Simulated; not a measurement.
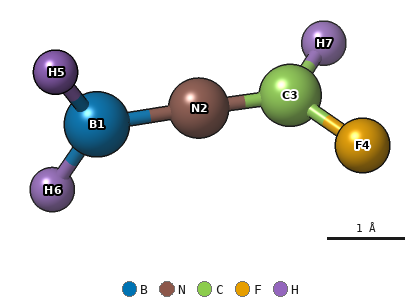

Fig. 1: The input geometry (ball-and-stick view, seen at a tilt; atoms are numbered from 1 in the order of the input).

# Run report: CH$_{3}$BFN, single-point calculation

CH$_{3}$BFN, SMILES BN=CF, computed with B3LYP/def2-TZVP, RKS.

The geometry was optimised with wB97X-V/def2-SVP.

**Input file**
```yaml
crystal:
  periodic: [false, false, false]
  atoms:
    - {symbol: B, position_ang: [-0.484386, 1.098737, 0.576187]}
    - {symbol: "N", position_ang: [0.020441, -0.011099, -0.068661]}
    - {symbol: C, position_ang: [0.471364, -1.019098, -0.612710]}
    - {symbol: F, position_ang: [0.744481, -2.142056, 0.057431]}
    - {symbol: H, position_ang: [0.289485, 1.914985, 1.020043]}
    - {symbol: H, position_ang: [-1.683832, 1.223632, 0.664937]}
    - {symbol: H, position_ang: [0.703546, -1.133302, -1.683127]}
basis:
  gaussian:
    orbitals: def2-TZVP
hamiltonian:
  xc: {name: B3LYP}
```

Machine: 1 thread of Arm Neoverse V1, 24 GiB of memory available, shared host.

Launch command:
```bash
dft run job.yaml --threads 1 --pin off --max-ram 3480MiB --events-out events.jsonl --progress --plain --runs-dir runs
```

**Output**
```
Functional definition: B3LYP
  name "B3LYP"
  parameter a0 = 0.2
  parameter ax = 0.72
  parameter ac = 0.81
  exchange = (1 - a0 - ax)*slater_x + ax*b88_x + a0*exact_x
  correlation = (1 - ac)*vwn_rpa_c + ac*lyp_c
792 factors; their error is unknown
mean field evaluation 1: about -5965.3882 eV, gradient 5.7e1 eV
mean field evaluation 2: about -5952.3912 eV, gradient 9.1e1 eV
mean field evaluation 4: about -5971.5626 eV, gradient 6.6e0 eV
mean field evaluation 8: about -5971.6247 eV, gradient 1.5e-1 eV
mean field evaluation 16: about -5971.6319 eV, gradient 2.4e-5 eV
mean field -5971.63191239 eV, -219.4534250627 hartree, gradient 2.4e-5 eV, S^2 0.000000; 0 other end points of the search recorded, 0 dependent functions left out
reference -5971.63213917 eV, -219.4534333969 hartree; 15, 15 occupied and 127, 127 virtual orbitals, 792 factors
Total energy: -5971.63213917 eV, -219.4534333969 hartree
```

**Summary**

```csv
quantity,value
outcome,converged
total energy,−219.453433 hartree
basis functions,142
SCF solution under orbital rotations,stable
wall time,2.9 s
peak memory,0.2 GiB
```
